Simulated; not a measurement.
# CaCd2Sb2: one candidate structure, part 2 of 3

Aim: relax CaCd2Sb2 from this start, KNi2S2 type (I4/mmm, No. 139), and see where it ends.

DFT PBE, scalar-relativistic, plane waves, PAW.

## 3. Rough relaxation on the coarse mesh

The input, input.yaml:

```yaml
crystal:
  lattice:
    - [-2.1872137436, 2.1872137436, 7.4016790072]
    - [2.1872137436, -2.1872137436, 7.4016790072]
    - [2.1872137436, 2.1872137436, -7.4016790072]
  atoms:
    - { symbol: Ca, position: [0.0, 0.0, 0.0] }
    - { symbol: Cd, position: [0.75, 0.25, 0.5] }
    - { symbol: Cd, position: [0.25, 0.75, 0.5] }
    - { symbol: Sb, position: [0.36, 0.36, 0.0] }
    - { symbol: Sb, position: [0.64, 0.64, 0.0] }
basis:
  ecutwfc: 420
kpoints:
  mp_grid: { grid: [6, 6, 6] }
hamiltonian:
  xc: pbe
scf:
  occupations: { method: gaussian, width: 0.1 }
  lower_state_search: "off"
output:
  forces: true
  stress: true
  eigenvalues: true
relax:
  adjacent_minimum: "off"
  f_tol: 0.04
  max_steps: 70
  cell: { stress_tol: 0.4 }
```

Run with:

```sh
$ dft run input.yaml --threads 1 --pin off --max-ram 2560MiB --backend cpu --events-out ev --progress --plain --runs-dir out
```

Standard output:

```text
Warning: RAYON_NUM_THREADS=1 ignored (pool sized by the plan → 1); use --threads N
basis.fft_grid_basis auto: the FFT boxes are laid along the combinations [[1, 0, 1], [0, 1, 1], [0, 0, 1]] of the cell's own vectors, 4.374, 4.374 and 8.022 Å long. The dense box has 30×30×54 points. Along the cell's own vectors, as sized, it would have 54×54×54, 3.24 times as many. Of the 16 symmetry operations that the crystal satisfies within crystal.symmetry.tolerance (time reversal apart; of a slab, those that keep its plane) the dense box along the cell's own vectors carries 16, and the one as laid loses 12 of those. basis.fft_grid_basis: typed keeps the cell's own vectors: state it where this run's energies or levels are differenced outside the engine with another run's, or held beside a run that keeps those vectors.
Engine: dft, aarch64-unknown-linux-gnu
Pseudopotentials: kind: paw
Pseudopotential: Ca, paw, valence charge 10, recommended cutoff 420 eV (normal), Ca.paw
Pseudopotential: Cd, paw, valence charge 20, recommended cutoff 420 eV (normal), Cd.paw
Pseudopotential: Sb, paw, valence charge 15, recommended cutoff 420 eV (normal), Sb.paw
Functional definition: PBE
  parameter kappa = 0.804
  parameter beta = 0.06672455060314922
  exchange = pbe_x(kappa = kappa, mu = beta*pi^2/3)
  correlation = pbe_c(beta = beta)
Crystal: 5 atoms, lattice volume = 141.636 Å³
Basis set: ecut = 420 eV, 2809 PW (Γ), FFT grids on a1+a3, a2+a3, a3, exchange–correlation on 60×60×108 points (8 copies of the dense FFT grid, shifted against one another)
Bands: 48, of which v1, the nominal top of the filled ones, is band 40 counted from 1 (39 counted from 0)
Symmetry: 16 space group operations
Space group: I4/mmm (ITA 139), of the structure as read, at distance tolerance 5.2e-5 Å
k-points: 30 of 216
Non-local potential: Ca, projectors of the file, l = 0: 3, l = 1: 2, l = 2: 2
Non-local potential: Cd, projectors of the file, l = 0: 3, l = 1: 2, l = 2: 2, l = 3: 1
Non-local potential: Sb, projectors of the file, l = 0: 2, l = 1: 2, l = 2: 2, l = 3: 2
PAW form: soft (Blöchl's): semilocal exchange-correlation on the pseudo side does not see the compensation charge
PAW one-centre angular grid: Ca, 110 points (default); XC on 64 Gauss nodes
PAW one-centre angular grid: Cd, 590 points (default); XC on 64 Gauss nodes
PAW one-centre angular grid: Sb, 590 points (default); XC on 64 Gauss nodes
Initial density: superposition of atomic densities (neutral atoms: chi_scale 0, normalization atom), corrected by the library's trained network
Initial wavefunctions: pseudopotential atomic-orbital guess
Functional: x = pbe(κ = 0.804, μ = 0.2195149727645171), c = pbe(β = 0.06672455060314922)
SCF iter   1: F=—  HF=-31295.076905 eV  |F-HF|=—  |Δ(HF+E_count)|=         —  Δρ=1.87e-3  dr2=1.88e-2  ethr=1.77e-3  ⟨swp⟩=9.6  Hψ=6588  notcnv=0
preconditioner: auto → LDOS  [insulator: Δε(μ)=0.114 eV  Ē_g=9.487 eV  σ=0.100 eV  W_gap=0.57  n_scr=32 (ndim 8)  ℏωp=18.7 eV  f_vac=0.019  D(μ)=0.91/eV (n_scr^D=2)  ε∞_Penn≈4.9  β→1.0]
SCF iter   2: F=—  HF=-31295.082423 eV  |F-HF|=—  |Δ(HF+E_count)|=   5.52e-3  Δρ=2.01e-3  dr2=3.13e-2  ethr=2.35e-5  ⟨swp⟩=2.0  Hψ=2691  notcnv=0  defer=31
SCF iter   3: F=—  HF=-31295.076588 eV  |F-HF|=—  |Δ(HF+E_count)|=   5.84e-3  Δρ=4.52e-4  dr2=1.04e-3  ethr=2.35e-5  ⟨swp⟩=2.0  Hψ=2354  notcnv=0  defer=33
SCF iter   4: F=—  HF=-31295.076349 eV  |F-HF|=—  |Δ(HF+E_count)|=   2.39e-4  Δρ=1.40e-4  dr2=2.04e-5  ethr=1.30e-6  ⟨swp⟩=2.0  Hψ=2312  notcnv=0  defer=33
SCF iter   5: F=—  HF=-31295.076349 eV  |F-HF|=—  |Δ(HF+E_count)|=   2.59e-7  Δρ=4.43e-5  dr2=2.17e-6  ethr=2.55e-8  ⟨swp⟩=2.0  Hψ=2639  notcnv=0  defer=1
SCF iter   6: F=—  HF=-31295.076349 eV  |F-HF|=—  |Δ(HF+E_count)|=   2.33e-7  Δρ=8.56e-6  dr2=1.04e-7  ethr=2.71e-9  ⟨swp⟩=2.0  Hψ=2509  notcnv=0  defer=1
SCF iter   7: F=-31295.076349 eV  HF=-31295.076349 eV  |F-HF|=6.18e-11  |Δ(HF+E_count)|=   1.13e-9  Δρ=1.70e-6  dr2=6.85e-9  ethr=1.25e-10  ⟨swp⟩=9.6  Hψ=5770  notcnv=0
SCF 1 converged in 7 iterations: F = -31295.076349 eV  dr2 = 6.85e-9
relax step   1: F+E_penalty+E_count = -31295.07634855 eV  Δ(F+E_penalty+E_count) = +0.000e0 eV  max|allowed force component| = 3.343e0 eV/Å  Δτ_max = 0.0000 Å  P = +8.107 GPa  Ω = 141.636 Å³  (7 SCF iters, dr2 threshold 1.00e-7 eV, accepted)
Crystal: 5 atoms, lattice volume = 147.707 Å³
Basis set: ecut = 420 eV, 2873 PW (Γ), FFT grids on a1+a3, a2+a3, a3, exchange–correlation on 60×60×108 points (8 copies of the dense FFT grid, shifted against one another)
Initial density: handed on by an earlier stage of this run
Initial wavefunctions: those handed on with the density
iter 1 solved again at ethr=1.69e-4 eV; its pass at ethr=3.10e-3 eV (dr2=1.35e-1 eV) is discarded
SCF iter   1: F=—  HF=-31296.134501 eV  |F-HF|=—  |Δ(HF+E_count)|=         —  Δρ=7.49e-3  dr2=1.42e-1  ethr=1.69e-4  ⟨swp⟩=1.2  Hψ=6732  notcnv=0
preconditioner: auto → Resta (q_TF=auto, 2.463 Å⁻¹)  ε∞=4.9  [insulator: Δε(μ)=0.136 eV  Ē_g=9.272 eV  σ=0.100 eV  W_gap=0.57  n_scr=32 (ndim 8)  ℏωp=18.3 eV  f_vac=0.026  D(μ)=0.50/eV (n_scr^D=0)  ε∞_Penn≈4.9]
SCF iter   2: F=—  HF=-31296.105501 eV  |F-HF|=—  |Δ(HF+E_count)|=   2.90e-2  Δρ=3.54e-3  dr2=1.63e-2  ethr=1.69e-4  ⟨swp⟩=2.8  Hψ=2336  notcnv=0
preconditioner: auto → Kerker (q_TF=auto, 2.463 Å⁻¹)  [metal: Δε(μ)=0.126 eV  Ē_g=9.164 eV  σ=0.100 eV  W_gap=0.50  n_scr=32 (ndim 8)  ℏωp=18.3 eV  f_vac=0.025  D(μ)=0.47/eV (n_scr^D=0)]
SCF iter   3: F=—  HF=-31296.102877 eV  |F-HF|=—  |Δ(HF+E_count)|=   2.62e-3  Δρ=1.33e-3  dr2=3.56e-3  ethr=2.04e-5  ⟨swp⟩=2.0  Hψ=1926  notcnv=0
SCF iter   4: F=—  HF=-31296.102740 eV  |F-HF|=—  |Δ(HF+E_count)|=   1.38e-4  Δρ=4.61e-4  dr2=1.01e-3  ethr=4.45e-6  ⟨swp⟩=2.0  Hψ=1627  notcnv=0
SCF iter   5: F=—  HF=-31296.102623 eV  |F-HF|=—  |Δ(HF+E_count)|=   1.17e-4  Δρ=1.34e-4  dr2=5.23e-5  ethr=1.27e-6  ⟨swp⟩=2.2  Hψ=1761  notcnv=0
SCF iter   6: F=—  HF=-31296.102641 eV  |F-HF|=—  |Δ(HF+E_count)|=   1.81e-5  Δρ=5.69e-5  dr2=1.01e-5  ethr=6.53e-8  ⟨swp⟩=2.5  Hψ=2230  notcnv=0
SCF iter   7: F=—  HF=-31296.102645 eV  |F-HF|=—  |Δ(HF+E_count)|=   4.01e-6  Δρ=1.72e-5  dr2=8.74e-7  ethr=1.26e-8  ⟨swp⟩=2.2  Hψ=2168  notcnv=0
SCF iter   8: F=-31296.102646 eV  HF=-31296.102646 eV  |F-HF|=9.26e-9  |Δ(HF+E_count)|=   4.55e-7  Δρ=5.71e-6  dr2=9.00e-8  ethr=6.25e-10  ⟨swp⟩=7.5  Hψ=5575  notcnv=0
SCF 2 converged in 8 iterations: F = -31296.102646 eV  dr2 = 9.00e-8
relax step   2: F+E_penalty+E_count = -31296.10264573 eV  Δ(F+E_penalty+E_count) = -1.026e0 eV  max|allowed force component| = 1.134e0 eV/Å  Δτ_max = 0.1979 Å  P = +1.242 GPa  Ω = 147.707 Å³  energy of the carried Pulay correction = -1.517e-3 eV  (8 SCF iters, dr2 threshold 5.00e-7 eV, accepted)
Crystal: 5 atoms, lattice volume = 143.245 Å³
Basis set: ecut = 420 eV, 2825 PW (Γ), FFT grids on a1+a3, a2+a3, a3, exchange–correlation on 60×60×108 points (8 copies of the dense FFT grid, shifted against one another)
iter 1 solved again at ethr=1.33e-4 eV; its pass at ethr=3.10e-3 eV (dr2=1.07e-1 eV) is discarded
SCF iter   1: F=—  HF=-31296.329895 eV  |F-HF|=—  |Δ(HF+E_count)|=         —  Δρ=6.05e-3  dr2=1.08e-1  ethr=1.33e-4  ⟨swp⟩=1.7  Hψ=6587  notcnv=0
preconditioner: auto → LDOS  [metal: Δε(μ)=0.010 eV  Ē_g=9.153 eV  σ=0.100 eV  W_gap=0.06  n_scr=32 (ndim 8)  ℏωp=18.6 eV  f_vac=0.018  D(μ)=3.00/eV (n_scr^D=20)  β→1.0]
SCF iter   2: F=—  HF=-31296.305614 eV  |F-HF|=—  |Δ(HF+E_count)|=   2.43e-2  Δρ=3.24e-3  dr2=2.87e-2  ethr=1.33e-4  ⟨swp⟩=2.2  Hψ=2615  notcnv=0
SCF iter   3: F=—  HF=-31296.300608 eV  |F-HF|=—  |Δ(HF+E_count)|=   5.01e-3  Δρ=1.49e-3  dr2=4.38e-3  ethr=3.59e-5  ⟨swp⟩=2.0  Hψ=2439  notcnv=0  defer=1
SCF iter   4: F=—  HF=-31296.299311 eV  |F-HF|=—  |Δ(HF+E_count)|=   1.30e-3  Δρ=3.70e-4  dr2=3.04e-4  ethr=5.47e-6  ⟨swp⟩=2.0  Hψ=2367  notcnv=0  defer=1
SCF iter   5: F=—  HF=-31296.299267 eV  |F-HF|=—  |Δ(HF+E_count)|=   4.33e-5  Δρ=1.07e-4  dr2=2.02e-5  ethr=3.80e-7  ⟨swp⟩=2.0  Hψ=2369  notcnv=0  defer=1
SCF iter   6: F=—  HF=-31296.299263 eV  |F-HF|=—  |Δ(HF+E_count)|=   3.96e-6  Δρ=3.28e-5  dr2=1.41e-6  ethr=2.52e-8  ⟨swp⟩=2.0  Hψ=2371  notcnv=0  defer=1
SCF iter   7: F=-31296.299263 eV  HF=-31296.299264 eV  |F-HF|=3.63e-8  |Δ(HF+E_count)|=   6.45e-8  Δρ=1.14e-5  dr2=1.42e-7  ethr=6.25e-10  ⟨swp⟩=7.8  Hψ=5989  notcnv=0
SCF 3 converged in 7 iterations: F = -31296.299263 eV  dr2 = 1.42e-7
relax step   3: F+E_penalty+E_count = -31296.29926349 eV  Δ(F+E_penalty+E_count) = -1.966e-1 eV  max|allowed force component| = 3.012e-1 eV/Å  Δτ_max = 0.1570 Å  P = +0.589 GPa  Ω = 143.245 Å³  energy of the carried Pulay correction = -4.086e-4 eV  (7 SCF iters, dr2 threshold 5.00e-7 eV, accepted)
[... 10 lines left out ...]
relax step   4: F+E_penalty+E_count = -31296.31850124 eV  Δ(F+E_penalty+E_count) = -1.924e-2 eV  max|allowed force component| = 1.235e-1 eV/Å  Δτ_max = 0.0481 Å  P = +0.246 GPa  Ω = 142.947 Å³  energy of the carried Pulay correction = -3.331e-4 eV  (6 SCF iters, dr2 threshold 5.00e-7 eV, accepted)
[... 10 lines left out ...]
relax step   5: F+E_penalty+E_count = -31296.32381464 eV  Δ(F+E_penalty+E_count) = -5.313e-3 eV  max|allowed force component| = 3.269e-2 eV/Å  Δτ_max = 0.0331 Å  P = +0.042 GPa  Ω = 142.726 Å³  energy of the carried Pulay correction = -2.771e-4 eV  (6 SCF iters, dr2 threshold 5.00e-7 eV, accepted)
[... 12 lines left out ...]
relax step   6: F+E_penalty+E_count = -31296.32535072 eV  Δ(F+E_penalty+E_count) = -1.536e-3 eV  max|allowed force component| = 1.434e-2 eV/Å  Δτ_max = 0.0204 Å  P = -0.038 GPa  Ω = 142.385 Å³  energy of the carried Pulay correction = -1.907e-4 eV  (8 SCF iters, accepted)
Initial wavefunctions: pseudopotential atomic-orbital guess (no wavefunctions were taken with the density)
iter 1 solved again at ethr=8.36e-7 eV; its pass at ethr=3.10e-3 eV (dr2=6.69e-4 eV) is discarded
SCF iter   1: F=—  HF=-31296.325511 eV  |F-HF|=—  |Δ(HF+E_count)|=         —  Δρ=1.13e-5  dr2=3.14e-8  ethr=8.36e-7  ⟨swp⟩=3.1  Hψ=9634  notcnv=0
eigensolver tolerance schedule: the retry pair's looser diagonalisation over-reported the residual by 21312.19 of it (diagonalisation noise at an unbounded share of the residual, at the tolerance the schedule requests for it); recorded, not acted on — ethr = c·dr2/N_el stays at c = 1.0e-1
preconditioner: auto → LDOS  [metal: Δε(μ)=0.041 eV  Ē_g=9.327 eV  σ=0.100 eV  W_gap=0.22  n_scr=32 (ndim 8)  ℏωp=18.7 eV  f_vac=0.017  D(μ)=2.99/eV (n_scr^D=20)  β→1.0]
SCF iter   2: F=—  HF=-31296.325505 eV  |F-HF|=—  |Δ(HF+E_count)|=   5.97e-6  Δρ=5.25e-6  dr2=2.53e-8  ethr=3.92e-11  ⟨swp⟩=3.0  Hψ=3295  notcnv=0
SCF iter   3: F=-31296.325505 eV  HF=-31296.325505 eV  |F-HF|=2.05e-9  |Δ(HF+E_count)|=   9.31e-9  Δρ=1.71e-6  dr2=2.48e-9  ethr=4.00e-12  ⟨swp⟩=5.3  Hψ=6696  notcnv=0
SCF 7 converged in 3 iterations: F = -31296.325505 eV  dr2 = 2.48e-9
relax step   7: F+E_penalty+E_count = -31296.32550464 eV  Δ(F+E_penalty+E_count) = -1.539e-4 eV  max|allowed force component| = 1.434e-2 eV/Å  Δτ_max = 0.0000 Å  P = -0.045 GPa  Ω = 142.385 Å³  stress off target by 7.18e-2 GPa  SCF on the basis re-selected at this cell (its energy is not comparable with the rows above)  (3 SCF iters)
basis re-selected at this cell: Δ(F+E_penalty+E_count) = -1.539e-4 eV, ΔP = -0.007 GPa vs the last step (what re-selecting the basis moved, of the pressure what is left beyond the Pulay correction that the steps carried, after the strain that the cell walked since its last selection, with what the two solves' SCF thresholds leave and, on support functions, any second-order correction that the steps lacked; it is no measure of the basis error at this ecutwfc). This SCF's stress stands 7.18e-2 GPa from its target on what of the cell is left free (relax.cell.stress_tol is 4.00e-1 GPa) and its largest allowed force component is 1.43e-2 eV/Å (relax.f_tol is 4.00e-2 eV/Å): within both
SCF converged after 3 iterations
Free energy (F): -31296.325505 eV
Harris-Foulkes:  -31296.325505 eV  (|F-HF|=2.05e-9)
Internal energy: -31296.310578 eV  (E = F + TS)
E sigma→0 (E₀):  -31296.318042 eV
Entropy (-TS):   -0.014926 eV (-2.985 meV/atom)
Fermi energy:    10.221578 eV
--- Per-component energies (eV) ---
  E_band       = -1416.271275
  E_kinetic    = 1700.465985
  E_local      = -12318.509010  (includes V_loc(G=0)·N_el)
  E_nonlocal   = 853.171812
  E_hartree    = 5644.437243
  E_xc         = -767.923861
  E_vxc        = -807.479179  (∫ρ·V_xc dr)
  E_paw        = -18174.696166  (= ΣΔE_a)
  E_vpaw       = -2132.800110  (= ΣTr[D̂ρ^β])
  E_aug_tail   = 0.000017  (compensation charges beyond the density's cutoff)
  E_ewald      = -8233.256599
  E_smearing   = -0.014926  (= −TS)
  E_closure    = -0.000000  (closes the sum)
  Σ components = -31296.325505   (vs F -31296.325505, Δ=0.00e0)
--- Forces (eV/Å), atoms counted from 1 ---
  atom   1  Ca     0.00000000    -0.00000000     0.00000000
  atom   2  Cd     0.00000000    -0.00000000     0.00000000
  atom   3  Cd     0.00000000    -0.00000000     0.00000000
  atom   4  Sb    -0.00000000    -0.00000000    -0.01434361
  atom   5  Sb     0.00000000    -0.00000000     0.01434361
  max |Σ_I F_I| component: 7.29e-17 eV/Å
--- Stress (GPa, compression-positive) ---
       -0.071831       0.000000       0.000000
        0.000000      -0.071831       0.000000
        0.000000       0.000000       0.008793
  P = ⅓ Tr σ = -0.0450 GPa (-0.450 kbar)
--- Band table (eV; the first three rows and the last of 30) ---
  k-point 0: bands = ["-92.9162", "-92.9139", "-53.9875", "-53.9875", "-53.9673", "-53.9673", "-53.9576", "-53.9543", "-32.0080", "-18.6354", "-18.5981", "-18.5981", "-18.5840", "-18.5825", "-18.5825", "-18.5169", "-18.5157", "-18.5157", "-18.5141", "-13.0251", "-12.9671", "-12.9671", "-0.4663", "0.2002", "0.5124", "0.8030", "0.9409", "0.9409", "1.3729", "1.3729", "1.4316", "1.5625", "1.6194", "1.8822", "4.1712", "8.8296", "8.8296", "9.5320", "9.5320", "10.4888", "10.5046", "10.9162", "11.5214", "12.2656", "12.2941", "12.9333", "12.9333", "12.9427"]
  k-point 1: bands = ["-92.9159", "-92.9142", "-53.9879", "-53.9820", "-53.9727", "-53.9669", "-53.9572", "-53.9547", "-32.0075", "-18.6349", "-18.5983", "-18.5983", "-18.5835", "-18.5827", "-18.5826", "-18.5163", "-18.5155", "-18.5146", "-18.5142", "-13.0237", "-12.9732", "-12.9722", "-0.2610", "0.2933", "0.6132", "0.9229", "1.0210", "1.0521", "1.0959", "1.3537", "1.3857", "1.4779", "1.6697", "2.0032", "4.4291", "7.6589", "8.0928", "8.1387", "8.3980", "10.3357", "11.2225", "11.9330", "12.1489", "12.4533", "12.8506", "13.4416", "13.5266", "13.9146"]
  k-point 2: bands = ["-92.9153", "-92.9148", "-53.9888", "-53.9837", "-53.9711", "-53.9661", "-53.9564", "-53.9555", "-32.0066", "-18.6339", "-18.5989", "-18.5987", "-18.5833", "-18.5828", "-18.5824", "-18.5171", "-18.5156", "-18.5127", "-18.5114", "-13.0206", "-12.9834", "-12.9824", "0.0125", "0.3609", "0.7163", "0.9881", "1.0743", "1.1806", "1.2798", "1.3273", "1.4105", "1.4591", "1.4645", "2.3824", "5.0559", "6.5630", "7.2980", "7.3670", "7.3713", "9.5741", "10.4927", "11.3226", "11.3864", "12.1093", "12.9728", "13.1346", "14.0017", "14.4479"]
  k-point 29: bands = ["-92.9161", "-92.9139", "-53.9875", "-53.9875", "-53.9672", "-53.9672", "-53.9576", "-53.9543", "-32.0080", "-18.6353", "-18.5981", "-18.5981", "-18.5841", "-18.5825", "-18.5825", "-18.5172", "-18.5156", "-18.5153", "-18.5142", "-13.0252", "-12.9671", "-12.9671", "-0.2123", "0.1632", "0.5125", "0.8260", "0.9147", "0.9419", "0.9419", "1.3725", "1.3725", "1.4310", "1.5625", "1.8822", "6.2015", "6.8384", "8.5273", "8.5273", "10.1076", "10.1076", "10.6402", "11.2087", "12.3636", "12.7030", "12.9167", "12.9167", "12.9412", "13.4107"]
--- Relaxed structure (6 steps of the walk, 6 accepted, 1 SCFs on fresh bases) ---
  F+E_penalty+E_count = -31296.32550464 eV   max|allowed force component| = 1.434e-2 eV/Å   (the final SCF, on the basis selected at the relaxed cell)
  cell:  # Å, volume = 142.3849 Å³
    - [-2.1861390575778876, 2.1861390575778876, 7.448150277565299]
    - [2.1861390575778876, -2.1861390575778876, 7.448150277565299]
    - [2.1861390575778876, 2.1861390575778876, -7.448150277565299]
  atoms:
    - { symbol: Ca, position: [-4.6873782942744524e-20, -4.6873782942744416e-20, 8.682437366705387e-35] }
    - { symbol: Cd, position: [0.75, 0.25, 0.5] }
    - { symbol: Cd, position: [0.25, 0.75, 0.5] }
    - { symbol: Sb, position: [0.39084022051656336, 0.39084022051656336, -7.092197533522207e-35] }
    - { symbol: Sb, position: [0.6091597794834366, 0.6091597794834366, -4.544642064305639e-35] }
```

Wall time 80 s (1 thread of Arm Neoverse V2, shared host); peak memory 0.48 GiB.

Step by step:

```
step  energy from step 1 (eV/cell)  largest force component (eV/Å)  pressure (GPa)  volume (Å³)
   1                        0.0000                          3.3433            8.11       141.64
   2                       -1.0263                          1.1337            1.24       147.71
   3                       -1.2229                          0.3012            0.59       143.25
   4                       -1.2422                          0.1235            0.25       142.95
   5                       -1.2475                          0.0327            0.04       142.73
   6                       -1.2490                          0.0143           -0.04       142.38
   7                       -1.2492                          0.0143           -0.04       142.38
```

Step 1 is the start. Step 7 repeats the geometry before it on a plane-wave basis chosen anew for that cell, so its energy need not be comparable with the rows above.

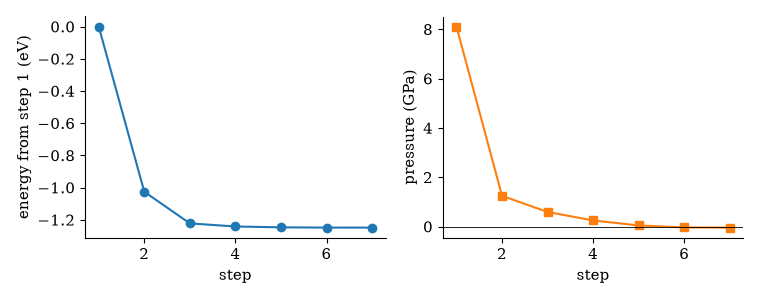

Energy and pressure along the relaxation.

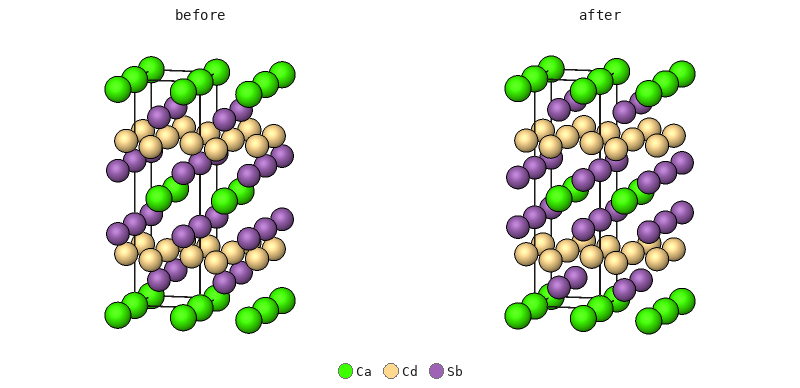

Before and after, at one scale.

Lengths and angles in the start's conventional setting:

|  | before | after | change |
| --- | --- | --- | --- |
| a (Å) | 4.374 | 4.372 | 0.0 % |
| b (Å) | 4.374 | 4.372 | 0.0 % |
| c (Å) | 14.803 | 14.896 | +0.6 % |
| volume (Å³/atom) | 28.33 | 28.48 | +0.5 % |
| shortest distance (Å) | 2.727 | 3.030 | +11.1 % |
| space group (0.01 Å) | I4/mmm | I4/mmm | same |

Forces and stress were held to the start's 16 operations: a distortion of lower symmetry was not tested.

(Continued in part 3 of 3.)
